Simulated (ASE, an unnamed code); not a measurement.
# Structural relaxation of antifluorite-type Na2S, size series (192 atoms)

How does antifluorite-type Na2S, size series (192 atoms) relax, and what do bonds, charges and levels look like afterwards?

Calculated with the unnamed code; Kohn-Sham DFT, PBEsol, PAW (set soft_2), plane waves.

### 1. The structure

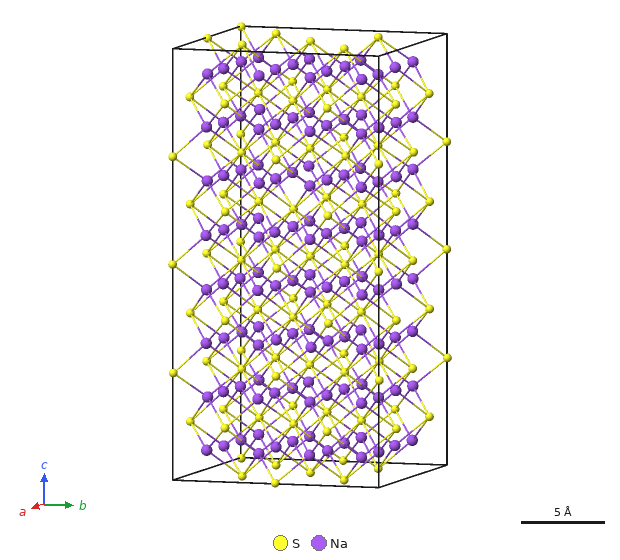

Start, viewed slightly off an axis; sulfur yellow, sodium purple. Some periodic images of atoms are drawn too.

The cell holds 192 atoms: 64 S and 128 Na. Cell: a = 13.080 Å, b = 13.080 Å, c = 26.160 Å, α = 90.0°, β = 90.0°, γ = 90.0°. It derives from Na2S (fluorite-type), repeated 2×2×4. Antifluorite-type Na2S (a = 6.54 Å), 2 x 2 x 4 conventional cells; every coordinate displaced by a Gaussian of 0.03 Å.

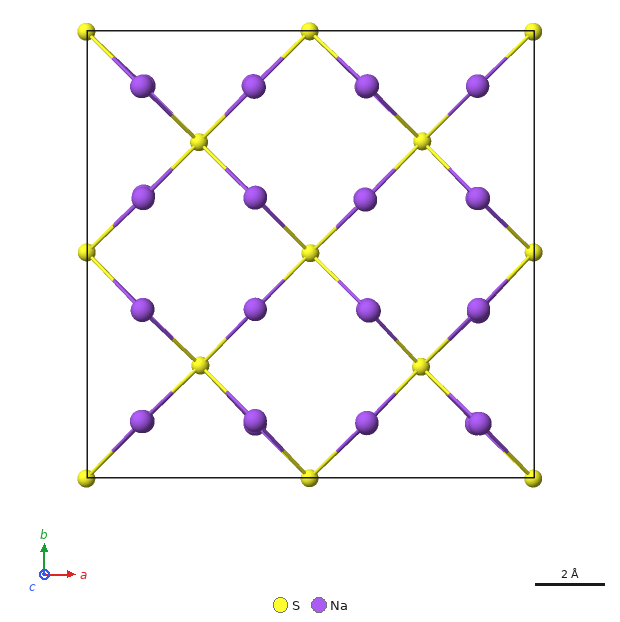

A slice 6 Å thick through the middle of the cell.

Limits known from the start: Sampling is at Γ alone, for a cell whose shortest periodic width is 13 Å.

### 2. Single point at the start

The forces at the start show how far the geometry lies from a minimum of this functional.

File input.yaml:

```yaml
crystal:
  lattice:
    - [13.08, 0.0, 0.0]
    - [0.0, 13.08, 0.0]
    - [0.0, 0.0, 26.16]
  atoms:
    - { symbol: S, position: [0.00351, 0.00317, 0.99892] }
    - { symbol: Na, position: [0.12425, 0.12701, 0.06205] }
    - { symbol: Na, position: [0.37367, 0.3742, 0.18679] }
    - { symbol: S, position: [0.00116, 0.25339, 0.12504] }
    - { symbol: Na, position: [0.12636, 0.37021, 0.1883] }
    - { symbol: Na, position: [0.3769, 0.12525, 0.06267] }
    - { symbol: S, position: [0.25504, 0.99919, 0.12556] }
    - { symbol: Na, position: [0.3777, 0.12219, 0.18681] }
    - { symbol: Na, position: [0.12238, 0.37448, 0.06207] }
    - { symbol: S, position: [0.25219, 0.254, 0.00019] }
    - { symbol: Na, position: [0.37557, 0.37577, 0.0636] }
    - { symbol: Na, position: [0.12228, 0.12811, 0.1884] }
    - { symbol: S, position: [0.99884, 0.00173, 0.24841] }
    - { symbol: Na, position: [0.12418, 0.12691, 0.31191] }
    - { symbol: Na, position: [0.37613, 0.3764, 0.43628] }
    - { symbol: S, position: [0.99932, 0.25362, 0.37357] }
    - { symbol: Na, position: [0.12475, 0.37659, 0.43689] }
    - { symbol: Na, position: [0.37628, 0.12955, 0.31282] }
    - { symbol: S, position: [0.25024, 0.99854, 0.3748] }
    - { symbol: Na, position: [0.37606, 0.12019, 0.43717] }
    - { symbol: Na, position: [0.12438, 0.37326, 0.3097] }
    - { symbol: S, position: [0.25272, 0.25262, 0.24959] }
    - { symbol: Na, position: [0.37557, 0.37558, 0.31341] }
    - { symbol: Na, position: [0.12508, 0.12589, 0.43761] }
    - { symbol: S, position: [0.99813, 0.99801, 0.50011] }
    - { symbol: Na, position: [0.12137, 0.12591, 0.56324] }
    - { symbol: Na, position: [0.3756, 0.37467, 0.68673] }
    - { symbol: S, position: [0.99645, 0.25293, 0.62591] }
    - { symbol: Na, position: [0.1221, 0.3698, 0.68845] }
    - { symbol: Na, position: [0.37591, 0.12786, 0.56203] }
    - { symbol: S, position: [0.25034, 0.99893, 0.62376] }
    - { symbol: Na, position: [0.3725, 0.12375, 0.6884] }
    [... 154 atom lines left out ...]
    - { symbol: S, position: [0.75351, 0.50166, 0.8749] }
    - { symbol: Na, position: [0.87662, 0.62622, 0.9374] }
    - { symbol: Na, position: [0.62279, 0.87518, 0.81232] }
    - { symbol: S, position: [0.74445, 0.754, 0.75112] }
    - { symbol: Na, position: [0.87748, 0.87546, 0.81109] }
    - { symbol: Na, position: [0.62456, 0.62282, 0.93881] }
kpoints:
  mp_grid: { grid: [1, 1, 1] }
hamiltonian:
  xc: pbesol
scf:
  occupations: { method: fixed }
output:
  forces: true
  stress: true
  populations: intrinsic
  dos:
    method: { smearing: { sigma: 0.1 } }
    de: 0.1
    projected: { site_lists: { Na: [Na], S: [S] } }
  eigenvalues: true
```

Command:

```sh
> dft run input.yaml --threads 8 --pin off --max-ram 15872MiB --backend cpu --events-out ev --progress --plain --runs-dir out
```

Numbers of over 12 decimals in the logs are rounded to 6 here.

What it wrote:

```text
Engine: dft, aarch64-unknown-linux-gnu
Pseudopotentials: kind: paw
Pseudopotential: S, paw, valence charge 6, recommended cutoff 420 eV (normal), S.paw
Pseudopotential: Na, paw, valence charge 9, recommended cutoff 420 eV (normal), Na.paw
Functional definition: PBEsol
  exchange = pbesol_x
  correlation = pbesol_c
Crystal: 192 atoms, lattice volume = 4475.620 Å³
Basis set: ecut = 420 eV, 87423 PW (Γ), exchange–correlation on 180×180×360 points (8 copies of the dense FFT grid, shifted against one another)
Bands: 960, of which v1, the nominal top of the filled ones, is band 768 counted from 1 (767 counted from 0)
Symmetry: 1 space group operations
Space group: P1 (ITA 1), of the structure as read, at distance tolerance 1.6e-4 Å
k-points: 1
Non-local potential: S, projectors of the file, l = 0: 2, l = 1: 2, l = 2: 2
Non-local potential: Na, projectors of the file, l = 0: 3, l = 1: 2, l = 2: 1
PAW form: soft (Blöchl's): semilocal exchange-correlation on the pseudo side does not see the compensation charge
PAW frozen core: S, regenerated for the run's functional, and the local potential with it (the file was generated under x = pbe(κ = 0.804, μ = 0.219515), c = pbe(β = 0.066725))
PAW frozen core: Na, regenerated for the run's functional, and the local potential with it (the file was generated under x = pbe(κ = 0.804, μ = 0.219515), c = pbe(β = 0.066725))
PAW one-centre angular grid: S, 110 points (default); XC on 64 Gauss nodes
PAW one-centre angular grid: Na, 110 points (default); XC on 64 Gauss nodes
Initial density: superposition of atomic densities (neutral atoms: chi_scale 0, normalization atom), corrected by the library's trained network
Initial wavefunctions: pseudopotential atomic-orbital guess
Functional: x = pbesol(κ = 0.804, μ = 0.123457), c = pbesol(β = 0.046)
SCF iter   1: F=—  HF=-245749.620917 eV  |F-HF|=—  |Δ(HF+E_count)|=         —  Δρ=3.84e-3  dr2=1.12e0  ethr=1.77e-3  ⟨swp⟩=4.0  Hψ=2797  notcnv=0  defer=186
preconditioner: auto → Resta (q_TF=auto, 2.283 Å⁻¹)  ε∞=3.0  [insulator: Δε(μ)=2.269 eV  Ē_g=8.925 eV  n_scr=926 (ndim 8)  ℏωp=12.6 eV  f_vac=0.118  ε∞_Penn≈3.0]
SCF iter   2: F=—  HF=-245749.181518 eV  |F-HF|=—  |Δ(HF+E_count)|=   4.39e-1  Δρ=1.21e-3  dr2=1.09e-1  ethr=7.30e-5  ⟨swp⟩=2.0  Hψ=1255  notcnv=0  defer=190
SCF iter   3: F=—  HF=-245749.161814 eV  |F-HF|=—  |Δ(HF+E_count)|=   1.97e-2  Δρ=3.88e-4  dr2=8.95e-3  ethr=7.10e-6  ⟨swp⟩=3.0  Hψ=1544  notcnv=0  defer=190
SCF iter   4: F=—  HF=-245749.164997 eV  |F-HF|=—  |Δ(HF+E_count)|=   3.18e-3  Δρ=1.62e-4  dr2=8.03e-4  ethr=5.83e-7  ⟨swp⟩=3.0  Hψ=1544  notcnv=0  defer=190
SCF iter   5: F=—  HF=-245749.164990 eV  |F-HF|=—  |Δ(HF+E_count)|=   6.89e-6  Δρ=4.18e-5  dr2=1.00e-4  ethr=5.23e-8  ⟨swp⟩=2.0  Hψ=1459  notcnv=0  defer=186
SCF iter   6: F=—  HF=-245749.166035 eV  |F-HF|=—  |Δ(HF+E_count)|=   1.05e-3  Δρ=1.78e-5  dr2=8.20e-6  ethr=6.51e-9  ⟨swp⟩=2.0  Hψ=1414  notcnv=0  defer=186
SCF iter   7: F=—  HF=-245749.166180 eV  |F-HF|=—  |Δ(HF+E_count)|=   1.44e-4  Δρ=2.39e-6  dr2=3.00e-7  ethr=5.34e-10  ⟨swp⟩=2.0  Hψ=1542  notcnv=0  defer=186
SCF iter   8: F=-245749.166180 eV  HF=-245749.166180 eV  |F-HF|=3.80e-8  |Δ(HF+E_count)|=   2.01e-7  Δρ=1.02e-6  dr2=7.00e-8  ethr=6.51e-12  ⟨swp⟩=16.0  Hψ=6680  notcnv=0
SCF 1 converged in 8 iterations: F = -245749.166180 eV  dr2 = 7.00e-8
  greatest PAW one-centre occupation: 0.999 electrons in one spin orbital (limit 2), on the Na atom at site 50 (counted from 0), in its partial waves of l = 0
SCF converged after 8 iterations
Free energy (F): -245749.166180 eV
Harris-Foulkes:  -245749.166180 eV  (|F-HF|=3.80e-8)
Internal energy: -245749.166180 eV  (E = F + TS)
E sigma→0 (E₀):  -245749.166180 eV
Fermi energy:    1.988505 eV
--- Per-component energies (eV) ---
  E_band       = -28241.125284
  E_kinetic    = 22345.010138
  E_local      = -180588.661477  (includes V_loc(G=0)·N_el)
  E_nonlocal   = 16663.580717
  E_hartree    = 65325.768995
  E_xc         = -11121.501210
  E_vxc        = -12020.768628  (∫ρ·V_xc dr)
  E_paw        = -69820.824375  (= ΣΔE_a)
  E_vpaw       = -5291.858515  (= ΣTr[D̂ρ^β])
  E_aug_tail   = -0.002747  (compensation charges beyond the density's cutoff)
  E_ewald      = -88563.501778
  E_core_change = 10.965558  (= ΣΔE_core)
  E_smearing   = -0.000000  (= −TS)
  E_closure    = -0.000000  (closes the sum)
  Σ components = -245749.166180   (vs F -245749.166180, Δ=0.00e0)
--- Forces (eV/Å), atoms counted from 1 ---
  atom   1  S     -0.14333859    -0.09337648     0.07748312
  atom   2  Na     0.13599286    -0.02234112     0.02990942
  atom   3  Na     0.07502236     0.05772478     0.02678972
  atom   4  S     -0.04579292    -0.19311474     0.04351465
  atom   5  Na     0.00510239     0.23611000    -0.09124474
  atom   6  Na    -0.03657382    -0.00764327    -0.02584650
  atom   7  S     -0.27244166     0.04060141    -0.07143025
  atom   8  Na    -0.05992469     0.10065246    -0.00042871
  atom   9  Na     0.12549519     0.05921059     0.04923375
  atom  10  S     -0.12047829    -0.13714747    -0.00915229
  atom  11  Na    -0.07725470     0.07150835    -0.07248703
  atom  12  Na     0.16005578    -0.08985182    -0.10438501
  atom  13  S      0.07094067    -0.04570574     0.17396408
  atom  14  Na     0.07727464    -0.05145048     0.00684396
[...]
atom 191  Na    -0.11434237    -0.03274307     0.07733829
  atom 192  Na     0.03014243     0.01479520    -0.12492578
  max |Σ_I F_I| component: 1.53e-5 eV/Å
--- Stress (GPa, compression-positive) ---
       -0.431719       0.002551       0.012334
        0.002551      -0.431134       0.011195
        0.012334       0.011195      -0.460185
  P = ⅓ Tr σ = -0.4410 GPa (-4.410 kbar)
--- Band table (eV) ---
  k-point 0: bands = ["-48.1872", "-48.1826", "-48.1824", "-48.1780", [... 944 levels ...], "9.2354", "9.2424", "9.2493", "9.2517", "9.2545", "9.2575", "9.2602", "9.2623", "9.2677", "9.2738", "9.2791", "9.2828"]
--- intrinsic populations: 192 sites ---
  site symbol       q [e]
     0      S      7.2405
     1     Na      8.3797
     2     Na      8.3784
[...]
191     Na      8.3801
  spilling = -0.000000 (of n_electrons = 1536.000000)
```

Run time: 1.7 min. Hardware: 8 threads of Arm Neoverse V2, shared host; peak memory 8.4 GiB; 13 min of CPU time.

In the SCF lines HF is the Harris–Foulkes energy and dr2 the Hartree energy of the density residual, in eV; the loop may stop once dr2 is under the threshold and the program's other checks hold. Hψ counts applications of the Hamiltonian.

Read from the output:

```yaml
free_energy: -245749.1662 eV
free_energy_per_atom: -1279.9436 eV/atom
scf_cycles: 8
pressure: -0.441 GPa
r_m_s_force_component: 0.09641 eV/Å
longest_force: 0.3906 eV/Å
fermi_energy: 1.989 eV
spacing_of_highest_filled_and_lowest_empty_level: 2.335 eV
```

The r.m.s. force component of 0.096 eV/Å and the pressure of -0.44 GPa set the starting point.

Length of the force by element:

| element | coordination | atoms | mean length of the force (eV/Å) | spread | least | most |
| --- | --- | --- | --- | --- | --- | --- |
| Na | all | 128 | 0.124 | 0.0543 | 0.0184 | 0.337 |
| S | all | 64 | 0.200 | 0.0826 | 0.023 | 0.391 |

### 3. Relaxation

The atoms are relaxed in the fixed cell, aiming at the force tolerance of the input.

input.yaml, the sections that differ from step 2:

```yaml
output:
  forces: true
relax:
  f_tol: 0.03
  max_steps: 89
# crystal, kpoints, hamiltonian, scf: as in step 2
```

What it wrote:

```text
[...]
Crystal: 192 atoms, lattice volume = 4475.620 Å³
Basis set: ecut = 420 eV, 87423 PW (Γ), exchange–correlation on 180×180×360 points (8 copies of the dense FFT grid, shifted against one another)
Bands: 960, of which v1, the nominal top of the filled ones, is band 768 counted from 1 (767 counted from 0)
Symmetry: 1 space group operations
[...]
k-points: 1
[...]
SCF iter   1: F=—  HF=-245749.645127 eV  |F-HF|=—  |Δ(HF+E_count)|=         —  Δρ=3.84e-3  dr2=1.12e0  ethr=1.77e-3  ⟨swp⟩=4.0  Hψ=2589  notcnv=0  defer=186
[...]
SCF iter   7: F=-245749.166180 eV  HF=-245749.166180 eV  |F-HF|=8.61e-8  |Δ(HF+E_count)|=   5.28e-7  Δρ=2.05e-6  dr2=2.44e-7  ethr=4.03e-10  ⟨swp⟩=3.0  Hψ=2354  notcnv=0
SCF 1 converged in 7 iterations: F = -245749.166180 eV  dr2 = 2.44e-7
[...]
relax step   1: F+E_penalty+E_count = -245749.16617977 eV  Δ(F+E_penalty+E_count) = +0.000e0 eV  max|allowed force component| = 3.161e-1 eV/Å  Δτ_max = 0.0000 Å  (7 SCF iters, dr2 threshold 2.25e-5 eV, accepted)
[...]
relax step   2: F+E_penalty+E_count = -245749.77630345 eV  Δ(F+E_penalty+E_count) = -6.101e-1 eV  max|allowed force component| = 1.021e-1 eV/Å  Δτ_max = 0.1046 Å  (6 SCF iters, dr2 threshold 6.24e-6 eV, accepted)
[...]
relax step   3: F+E_penalty+E_count = -245749.86825430 eV  Δ(F+E_penalty+E_count) = -9.195e-2 eV  max|allowed force component| = 3.735e-3 eV/Å  Δτ_max = 0.0381 Å  (7 SCF iters, accepted)
SCF converged after 7 iterations
Free energy (F): -245749.868254 eV
[...]
Internal energy: -245749.868254 eV  (E = F + TS)
E sigma→0 (E₀):  -245749.868254 eV
Fermi energy:    1.960579 eV
[...]
--- Forces (eV/Å), atoms counted from 1 ---
  atom   1  S     -0.00065778     0.00062236    -0.00024453
  atom   2  Na     0.00043352    -0.00027351    -0.00019380
  atom   3  Na     0.00131114     0.00063302    -0.00069171
  atom   4  S     -0.00243247     0.00147682     0.00076803
  atom   5  Na    -0.00167774    -0.00119190     0.00066458
  atom   6  Na    -0.00080943    -0.00007598    -0.00215142
  atom   7  S     -0.00045580     0.00001177     0.00089226
  atom   8  Na     0.00064405     0.00167310     0.00048544
  atom   9  Na     0.00193575     0.00016427     0.00034170
  atom  10  S      0.00036185    -0.00129265     0.00123996
  atom  11  Na    -0.00153241     0.00285438    -0.00014646
  atom  12  Na     0.00021266     0.00012408    -0.00101296
  atom  13  S      0.00017260    -0.00162064     0.00252448
  atom  14  Na     0.00015981     0.00056257    -0.00087420
[...]
atom 191  Na     0.00150448     0.00171838     0.00141541
  atom 192  Na    -0.00124596     0.00082385     0.00004792
  max |Σ_I F_I| component: 1.27e-4 eV/Å
--- Relaxed structure (3 steps of the walk, 3 accepted, 0 SCFs on fresh bases) ---
  F+E_penalty+E_count = -245749.86825430 eV   max|allowed force component| = 3.735e-3 eV/Å
  atoms:
    - { symbol: S, position: [0.000209471, 0.000230521, 1.000073] }
    - { symbol: Na, position: [0.125264, 0.125273, 0.062548] }
    - { symbol: Na, position: [0.375245, 0.375283, 0.187509] }
    - { symbol: S, position: [0.000326642, 0.250238, 0.125022] }
[...]
- { symbol: Na, position: [0.625257, 0.625146, 0.937491] }
```

Run time: 2.3 min. Hardware: 8 threads; peak memory 7.6 GiB.

Step by step:

| step | energy less that of the first step (eV) | largest force component (eV/Å) |
| --- | --- | --- |
| 1 | 0.0000 | 0.3161 |
| 2 | -0.6101 | 0.1021 |
| 3 | -0.7021 | 0.0037 |

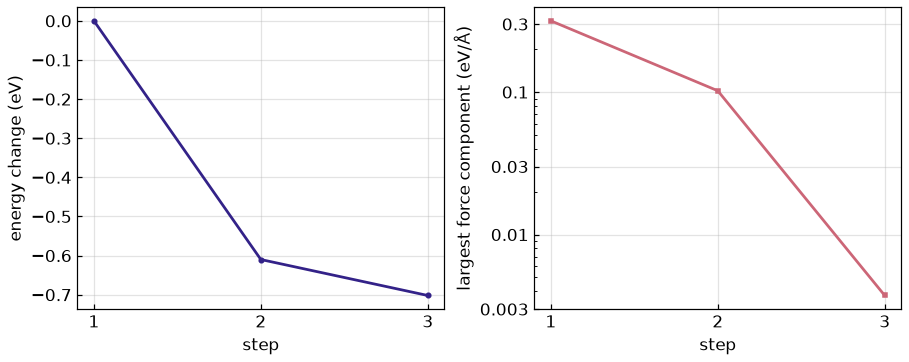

Energy and largest force along the relaxation.

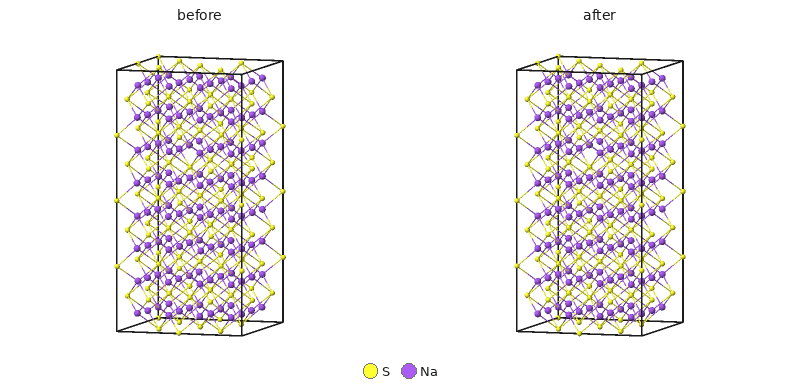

The structure before and after the relaxation, drawn at the same scale.

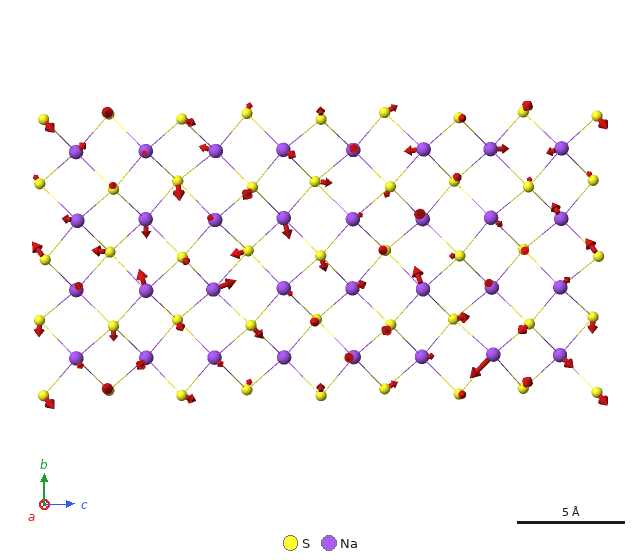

Displacements in the relaxation, exaggerated; the longest in the cell stands for 0.12 Å. Drawn is a slice 4 Å thick, seen along the normal of the bc plane.

The atoms that moved most (Å):

| atom | dx | dy | dz | length |
| --- | --- | --- | --- | --- |
| Na38 | 0.032 | -0.084 | -0.078 | 0.118 |
| S190 | 0.072 | -0.051 | -0.029 | 0.093 |
| Na146 | 0.010 | -0.025 | 0.084 | 0.088 |
| Na129 | -0.079 | 0.029 | 0.013 | 0.085 |
| Na29 | 0.038 | 0.070 | -0.024 | 0.083 |
| Na116 | 0.052 | 0.057 | 0.021 | 0.080 |
| S49 | 0.037 | 0.058 | -0.041 | 0.080 |
| S70 | -0.048 | -0.063 | 0.003 | 0.079 |

The relaxation changed the energy by -3.66 meV/atom, and atoms moved by 0.05 Å r.m.s., 0.12 Å at most.

### 4. Structure statistics after relaxation

Bonds before and after, by the cutoffs listed below:

| pair | bonds before | bonds after | mean before (Å) | mean after (Å) | spread before (Å) | spread after (Å) |
| --- | --- | --- | --- | --- | --- | --- |
| Na-S | 512 | 512 | 2.833 | 2.832 | 0.041 | 0.001 |

Density 1.85 g/cm³, 23.31 Å³ an atom.

g(r), total and by pair (bins of 0.2 Å):

| r (Å) | total | Na-Na | Na-S | S-S |
| --- | --- | --- | --- | --- |
| 2.80 | 6.20 | 0.00 | 13.95 | 0.00 |
| 3.00 | 0.00 | 0.00 | 0.00 | 0.00 |
| 3.20 | 3.46 | 7.80 | 0.00 | 0.00 |
| 3.40 | 0.00 | 0.00 | 0.00 | 0.00 |
| 3.60 | 0.00 | 0.00 | 0.00 | 0.00 |
| 3.80 | 0.00 | 0.00 | 0.00 | 0.00 |
| 4.00 | 0.00 | 0.00 | 0.00 | 0.00 |
| 4.20 | 0.00 | 0.00 | 0.00 | 0.00 |
| 4.40 | 0.00 | 0.00 | 0.00 | 0.00 |
| 4.60 | 5.20 | 7.80 | 0.00 | 15.60 |
| 4.80 | 0.00 | 0.00 | 0.00 | 0.00 |
| 5.00 | 0.00 | 0.00 | 0.00 | 0.00 |
| 5.20 | 0.00 | 0.00 | 0.00 | 0.00 |
| 5.40 | 5.05 | 0.00 | 11.35 | 0.00 |
| 5.60 | 1.53 | 3.46 | 0.00 | 0.00 |
| 5.80 | 0.00 | 0.00 | 0.00 | 0.00 |
| 6.00 | 0.00 | 0.00 | 0.00 | 0.00 |
| 6.20 | 0.00 | 0.00 | 0.00 | 0.00 |
| 6.40 | 0.00 | 0.00 | 0.00 | 0.00 |
| 6.60 | 1.30 | 1.96 | 0.00 | 3.92 |
| 6.80 | 0.00 | 0.00 | 0.00 | 0.00 |
| 7.00 | 0.00 | 0.00 | 0.00 | 0.00 |
| 7.20 | 2.92 | 0.00 | 6.60 | 0.00 |
| 7.40 | 2.77 | 6.20 | 0.00 | 0.00 |
| 7.60 | 0.00 | 0.00 | 0.00 | 0.00 |
| 7.80 | 0.00 | 0.00 | 0.00 | 0.00 |

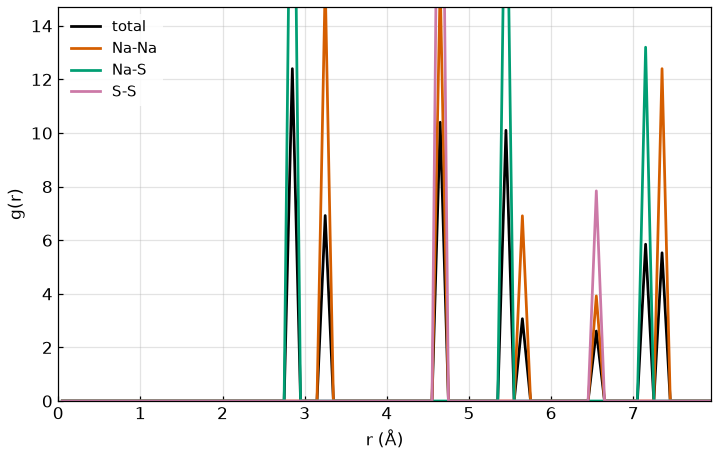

Pair distribution functions, with peaks cut at 14.

Bonds by pair of elements; cutoffs follow the first minimum of g(r), held within bounds set by covalent radii, and pairs that aren't listed don't count as bonded:

| pair A-B | cutoff (Å) | bonds | mean length (Å) | spread (Å) | shortest (Å) | B about A | A about B |
| --- | --- | --- | --- | --- | --- | --- | --- |
| Na-S | 3.23 | 512 | 2.83 | 0.001 | 2.83 | 4 | 8 |

How many atoms have how many bonded neighbours:

| element | mean | 4 | 8 |
| --- | --- | --- | --- |
| Na | 4 | 128 | 0 |
| S | 8 | 0 | 64 |

Bond angles (no mean is given where the spread exceeds 20°):

| angle | count | mean (°) | spread (°) |
| --- | --- | --- | --- |
| Na-S-Na | 1792 | - | - |
| S-Na-S | 768 | 110 | 0 |

By these cutoffs all Na atoms have 4 and all S atoms have 8 bonded neighbours.

(Continued in part 2 of 2.)

[Logs are printed without paths, hosts, clocks, repeated set-up lines and the standing remarks that a program may print on its own settings, such as how far it seeks lower states.]

[Hosts, paths, dates, database ids (printed as entryN), source tags and the programs' standing remarks are cut or masked in the printed files.]
